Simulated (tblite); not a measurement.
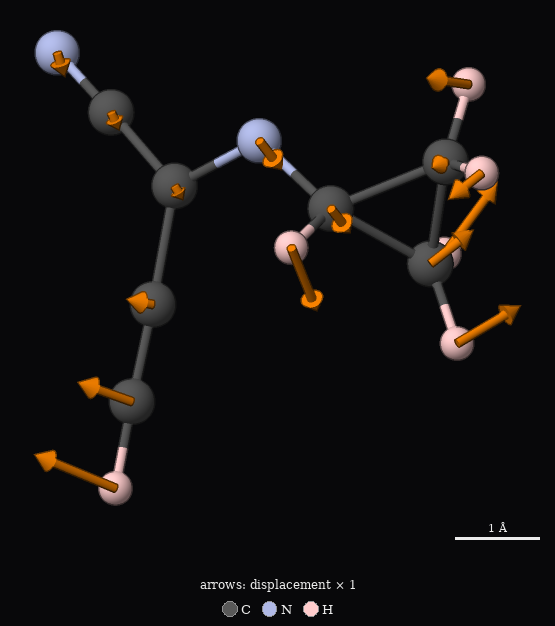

A relaxation of C7H6N2. The starting structure is drawn; orange arrows show the displacements, at their true length. The two geometries are superimposed by the best rigid fit.

Style: ball-and-stick. Shown at a tilt.

Theory: tblite, GFN2-xTB geometry optimisation, gas phase. 

Which element moves most?

Hydrogen: up to 1.22 Å, against 0.82 Å for carbon.

What happened in the run?

An H atom moves most after the best rigid fit: 1.22 Å. By element the largest moves are H 1.22 Å, C 0.82 Å, N 0.58 Å. Some distances before and after: C–N 1.465 → 1.385 Å, C–N 1.305 → 1.275 Å, C–N 1.173 → 1.145 Å, C–C 1.492 → 1.515 Å. Among the angles between lasting bonds that change: C–C–C 125.0° → 113.3°, C–C–N 119.3° → 127.8°, C–C–N 115.7° → 118.8°. Groups turn about C–N by about 55°. The energy falls by 10.2 kcal/mol in 103 geometry steps.

The GFN2-xTB geometry optimisation behind this (15 atoms in its input) took 0.98 s of wall time on one thread of Arm Neoverse N1, with a peak memory of 0.18 GiB. The host was shared with other jobs, which can slow a run.
